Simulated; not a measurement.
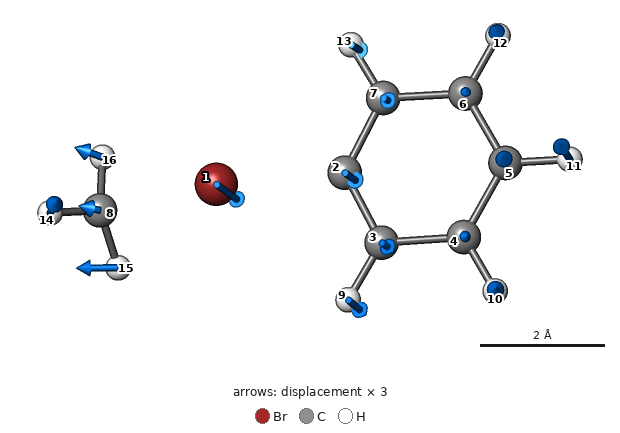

A constrained relaxation of C7H8Br (multiplicity 2). The starting structure is drawn; blue arrows show the displacements, magnified 3 times. The two geometries are superimposed by the best rigid fit.

The picture is a ball-and-stick view, seen from a free direction.

The reaction that was planned forms Br1–C8 and breaks Br1–C2 (atoms numbered from 1 in input order).

These are results of UKS PBE0-D4/def2-SVP, not measurements. Settings: held fixed: the distance between atoms 1 (Br) and 8 (C), the distance between atoms 1 (Br) and 2 (C), counting from 1; force threshold 0.08 eV/Å; at most 120 steps.

> What happened in the run?

Br1 moves most after the best rigid fit: 0.36 Å. By element the largest moves are Br 0.36 Å, H 0.32 Å, C 0.23 Å. Some distances before and after: C8–H14 1.073 → 1.092 Å, C3–H9 1.078 → 1.091 Å, C2–C3 1.369 → 1.381 Å, C4–C5 1.385 → 1.395 Å. The optimiser took 5 steps.

The PBE0-D4/def2-SVP run behind this (16 atoms in its input) took 12 s (wall time) on one NVIDIA H100 GPU, with 4 threads (processor not recorded). The GPU was shared with other jobs. The program was a development build.
